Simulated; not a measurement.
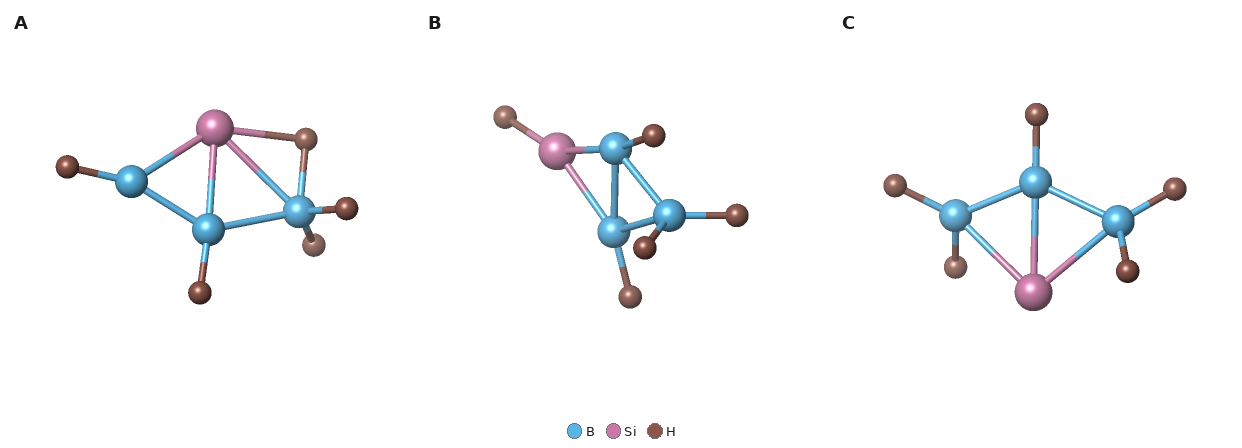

3 stationary structures of one formula. Geometries: PBE-D4/def2-SVP. Electronic energies: PBE-D4/def2-SVP, without zero-point energy. No frequency run is at hand to confirm each as a minimum. Each is one conformer, not always the lowest.

Question: Which structure is the most stable?

Answer: C is lowest; B lies 0.443 eV above it, A lies 0.597 eV above it.

Run times: 3 timed runs behind this (inputs of 9 atoms) took 18 to 23 s of wall time each, on 2 threads of Arm Neoverse V2. The hosts were shared, so the times are rough. The program was a development build.
